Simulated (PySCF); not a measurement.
# Run report: C₃H₉OS (charge +1), NMR shielding calculation

The run: NMR shielding calculation of C₃H₉OS, charge +1. Method and program: GIAO PBE0/pcSseg-1 NMR shielding, non-relativistic, gas phase (PySCF 2.14.0).

The geometry comes from this level: GFN2-xTB. Figures and captions count atoms from 1; the log counts them from 0 in places.

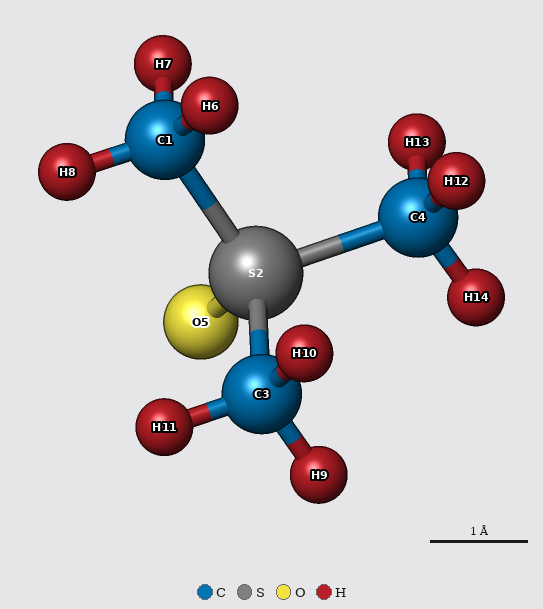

Figure 1. The input geometry (ball-and-stick view, seen at a tilt; atoms are numbered from 1 in the order of the input).

Input file
```
{"job": {"kind": "nmr", "xc": "PBE0", "basis": "pcSseg-1", "pop": false}, "charge": 1, "multiplicity": 1}
C      1.612491    -0.301083    -0.338744
S      0.023550    -0.217132     0.497626
C     -1.168877    -1.069365    -0.543040
C     -0.459129     1.513911     0.548432
O      0.085161    -0.784476     1.798841
H      1.525548     0.136669    -1.326466
H      2.345093     0.238132     0.255130
H      1.913663    -1.342689    -0.407205
H     -2.146664    -1.008255    -0.073765
H     -1.187877    -0.608206    -1.523602
H     -0.881089    -2.114137    -0.618372
H     -0.491234     1.908857    -0.460444
H      0.263755     2.058246     1.149591
H     -1.435069     1.589055     1.019852
```

The first line tells a small driver script what to run in PySCF; the rest is the geometry in Å.

Run on 1 CPU thread, shared host.

Run as:
```bash
OMP_NUM_THREADS=1 python <driver script> task.json out
```

Log
```
coarse grid: 11552 points
cycle   1  E = -592.2009211416  dE =  1.169e+00  |g| = 9.290e-01  |ddm| = 3.191e+00
cycle   2  E = -591.5731768239  dE =  6.277e-01  |g| = 2.024e+00  |ddm| = 2.713e+00
cycle   3  E = -592.3620445891  dE = -7.889e-01  |g| = 2.029e-01  |ddm| = 2.115e+00
cycle   4  E = -592.3703438966  dE = -8.299e-03  |g| = 8.311e-02  |ddm| = 2.529e-01
cycle   5  E = -592.3718344794  dE = -1.491e-03  |g| = 5.935e-03  |ddm| = 6.728e-02
cycle   6  E = -592.3718420624  dE = -7.583e-06  |g| = 2.415e-03  |ddm| = 6.739e-03
final grid: 104928 points
cycle   7  E = -592.4146748385  dE = -1.245e-05  |g| = 1.182e-02  |ddm| = 2.274e-02
cycle   8  E = -592.4146295516  dE =  4.529e-05  |g| = 1.915e-02  |ddm| = 2.487e-02
cycle   9  E = -592.4147023873  dE = -7.284e-05  |g| = 3.023e-03  |ddm| = 1.720e-02
cycle  10  E = -592.4147040876  dE = -1.700e-06  |g| = 1.598e-04  |ddm| = 2.321e-03
cycle  11  E = -592.4147040936  dE = -6.048e-09  |g| = 4.805e-05  |ddm| = 2.325e-04
cycle  12  E = -592.4147040942  dE = -5.756e-10  |g| = 1.190e-05  |ddm| = 5.900e-05
```

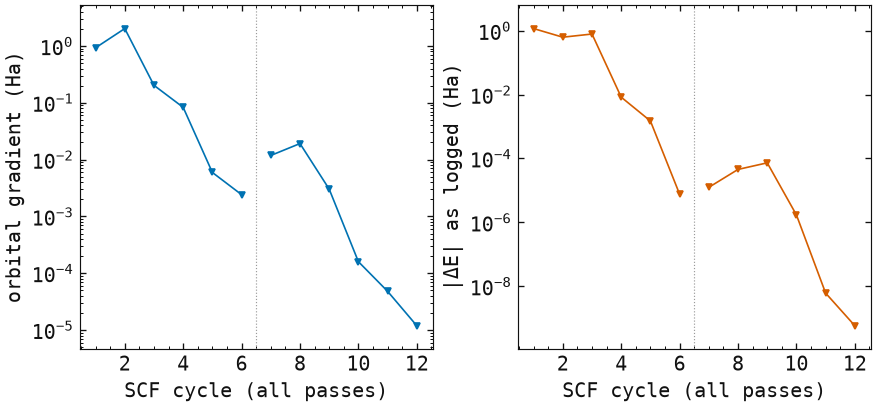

Figure 2. Convergence of the self-consistent field: orbital gradient and size of the energy change against the SCF cycle. The dotted line marks the change from a coarse to the final integration grid. The first 6 cycles use a coarse grid, the final grid takes over at cycle 7, and the field converges after 12 cycles in all.

```
converged SCF energy = -592.4147040942

GIAO shielding tensors (ppm)
atom      isotropic    diamagn.    paramagn.     s11        s22        s33       span
  0 C      139.822     257.024    -117.202    110.377    120.686    188.404     78.027
  1 S      226.178    1055.168    -828.990    121.753    121.865    434.917    313.164
  2 C      139.886     257.016    -117.130    110.490    120.695    188.474     77.983
  3 C      139.816     257.030    -117.214    110.453    120.590    188.405     77.951
  4 O      218.278     394.590    -176.313     14.952    319.865    320.016    305.064
  5 H       28.959      30.901      -1.942     25.704     26.563     34.609      8.905
  6 H       27.765      29.072      -1.306     24.508     25.628     33.160      8.652
  7 H       27.761      29.058      -1.297     24.509     25.613     33.161      8.652
  8 H       27.767      29.065      -1.298     24.509     25.618     33.173      8.664
  9 H       28.968      30.912      -1.944     25.713     26.572     34.618      8.905
 10 H       27.766      29.069      -1.303     24.506     25.623     33.171      8.665
 11 H       28.963      30.908      -1.946     25.709     26.572     34.606      8.897
 12 H       27.763      29.062      -1.298     24.506     25.618     33.166      8.659
 13 H       27.759      29.065      -1.306     24.500     25.621     33.156      8.657
```

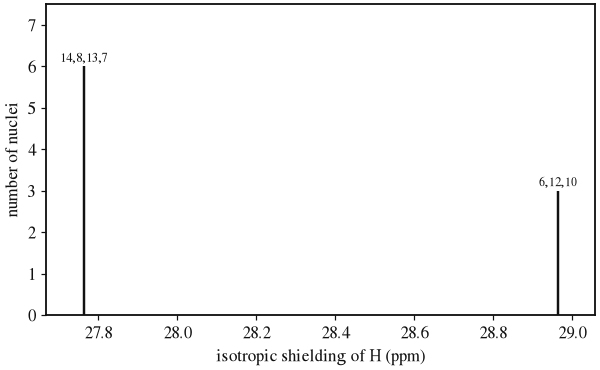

Figure 3. Isotropic shieldings of the hydrogen nuclei in this fixed geometry, labelled by atom number; shielding grows to the right, so chemical shift grows to the left. The least shielded is H14 (27.8 ppm), the most shielded H10 (29.0 ppm).

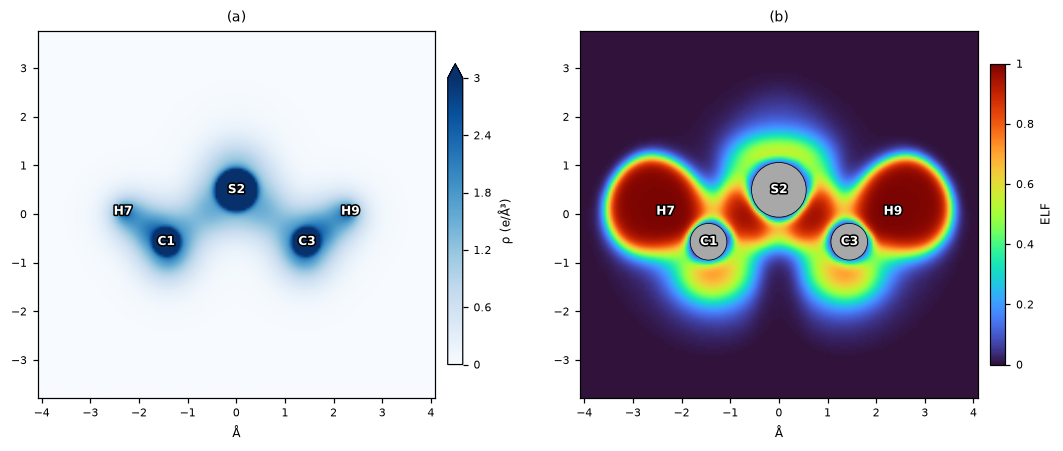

Figure 4. (a) electron density; (b) ELF on the plane of atoms C1, S2 and C3. Grey discs, where drawn, cover atomic cores. C–H (1.09 Å): ρ is about 2 e/Å³ halfway; the ELF climbs to about 1 towards the hydrogen, as it does in any bond to H; a covalent bond by its length.

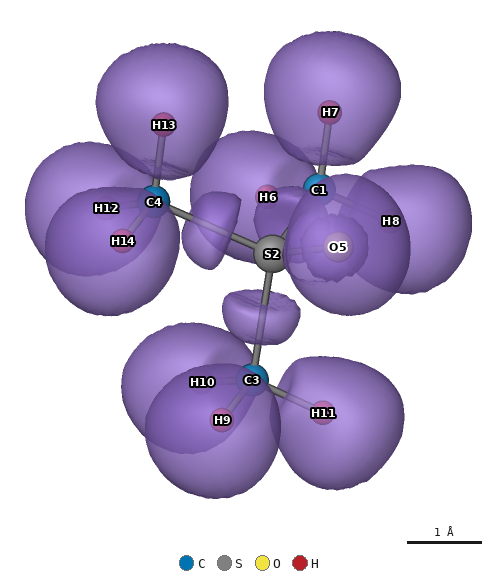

Figure 5. Isosurface of the electron localisation function at 0.75 (purple), seen at an oblique angle. Core shells and regions of very low density are left out. Along the contacts the grid gives the following. S–O (1.42 Å): the ELF peaks at about 0.80 between the atoms (a polar covalent bond). C–S (1.80 Å): the ELF peaks at about 0.95 between the atoms (a covalent bond).

Results in brief

| quantity | value |
| --- | --- |
| outcome | converged |
| total energy | −592.414704 hartree |
| HOMO | −14.23 eV |
| LUMO | −4.65 eV |
| isotropic shielding, C | 139.8 to 139.9 ppm |
| isotropic shielding, S | 226.2 ppm |
| isotropic shielding, O | 218.3 ppm |
| isotropic shielding, H | 27.8 to 29.0 ppm |
| wall time | 17 s |
| peak memory | 0.66 GiB |

Settings chosen away from the usual ones: PBE0/pcSseg-1.

Hardware used: one thread of Arm Neoverse V1. The machine was shared with other jobs.
